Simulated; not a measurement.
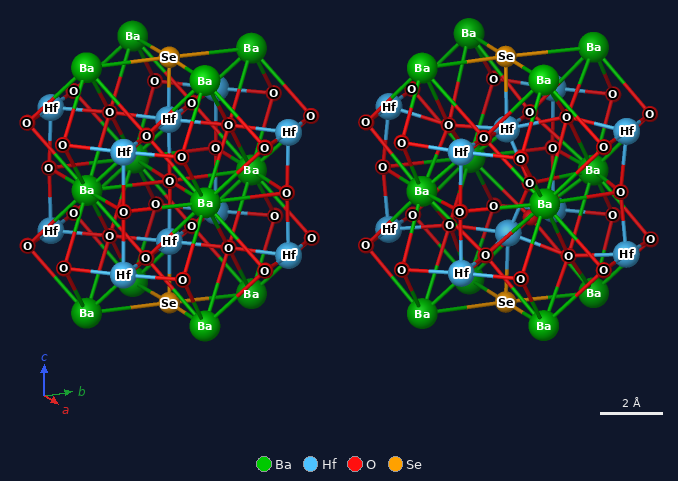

Two geometries of a defect cell of composition Ba₈Hf₈O₂₃Se (cell charge +1), drawn at one scale. One is the start of a relaxation, the other its converged end. The picture is a ball-and-stick view of the atoms within 5.8 Å of the atom that moves most (axes of the larger cell on standard axes (2 times the calculation's cell) (origin shifted)), seen slightly off an axis.

These are results of DFT, PBEsol, PAW, plane waves, not measurements. Set-up: plane-wave cutoff 420 eV; k-point mesh 1 × 1 × 1; mesh shifted by (0.25, 0.25, 0.25); collinear spin; atoms relaxed in a fixed cell; force threshold 0.03 eV/Å; at most 80 steps.

Which geometry has the lower energy?

The right one is the relaxed one. The atom that moves furthest is an O atom (0.76 Å roughly along [1 1 0]). By element the largest moves are O 0.76 Å, Hf 0.32 Å, Ba 0.27 Å, Se 0.22 Å. The cell stays as it was. Among the contacts that change: Ba–O 2.943 → 3.722 Å, Ba–O 2.946 → 3.635 Å, Ba–O 2.882 → 3.375 Å, Ba–O 2.903 → 3.339 Å. Among the angles between lasting bonds that change: Hf–O–Hf 178.5° → 131.0°, Ba–O–Ba 91.1° → 116.7°, Hf–O–Hf 178.4° → 155.9°. Over 14 geometry steps the energy falls by 4.154 eV per cell of the calculation. The largest force component goes from 13 to 0.018 eV/Å. Cost: 23 s on 1 × NVIDIA GB200 with 8 threads of Arm Neoverse-V2, peak memory 2 GiB.

Limits of the set-up: the periodic images lie only 8.3 Å apart, so the values are limited by the cell's size; the cell is charged, on a uniform background, and energies carry no finite-size correction.
